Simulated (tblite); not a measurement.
Frequency calculation of GeH2Br2

- system: GeH2Br2 (13769-36-3), SMILES [Br][GeH2][Br]
- method: GFN2-xTB harmonic vibrations, gas phase (tblite 0.8.0)

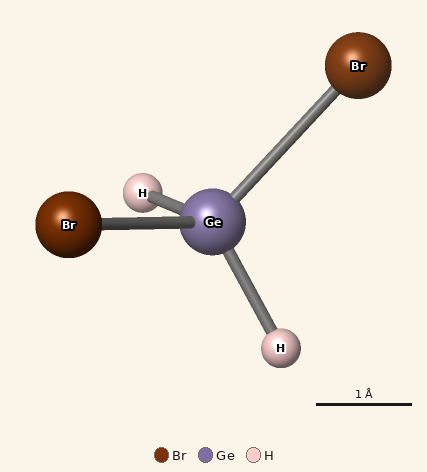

*The structure as given in the input (ball-and-stick view, seen at a tilt). Sticks mark near contacts.*

Bond lengths as drawn: Br–Ge 2.28 Å and Ge–H 1.51 Å.

The input
```
{"job": {"kind": "ir", "xc": "GFN2-xTB", "basis": "xTB"}, "charge": 0, "multiplicity": 1}
Br    -1.837507     1.157253    -0.070233
Ge    -0.000471    -0.189430     0.005550
Br     1.889812     1.079782    -0.082801
H     -0.010795    -0.944205     1.317584
H     -0.023795    -1.097695    -1.204470
```

The first line tells a small driver script what to run in tblite; the rest is the geometry in Å.

Command:
```bash
OMP_NUM_THREADS=1 python <driver script> task.json out
```

Log
```
mode    cm-1     km/mol
  1      90.8      8.14
  2     271.3     10.34
  3     305.8      7.02
  4     416.8     64.25
  5     582.1      0.00
  6     660.1    752.77
  7     774.1    271.45
  8    1841.6    103.15
  9    1901.4    313.03
ZPE 40.936  H(298)-E 56.901  G(298)-E -40.291 kJ/mol  S 325.98 J/(mol K)
```

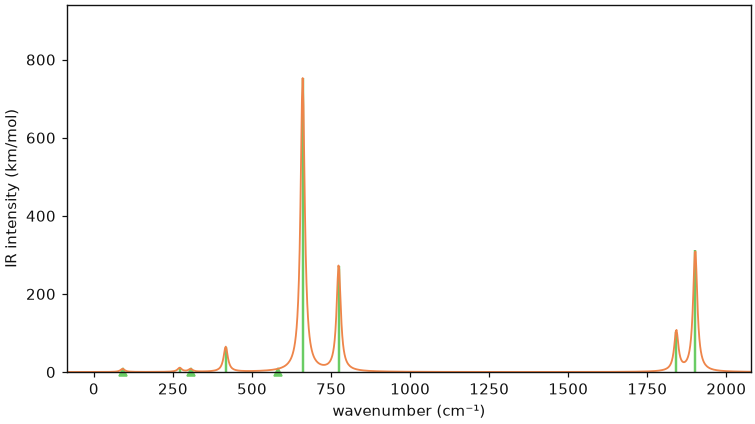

*Harmonic infrared spectrum, unscaled: sticks (degenerate modes added up, dark ones marked on the axis) with a Lorentzian envelope of 16 cm⁻¹ full width, scaled to the tallest stick.*

9 modes from 91 to 1901 cm⁻¹, none imaginary. The strongest line is at 660 cm⁻¹ (753 km/mol). All modes, in cm⁻¹ (km/mol): 91 (8.1), 271 (10.3), 306 (7.0), 417 (64), 582 (0.0), 660 (753), 774 (271), 1842 (103), 1901 (313).

Summary

- outcome: converged
- total energy: −305.0466 eV
- zero-point energy: 9.7840 kcal/mol
- hardware: 1 CPU thread, shared host
- peak memory: 0.19 GiB

The GFN2-xTB harmonic vibrations run behind this (5 atoms in its input) needed 0.17 s on one thread of Intel Xeon Platinum 8259CL. The machine was shared, so the time is rough.
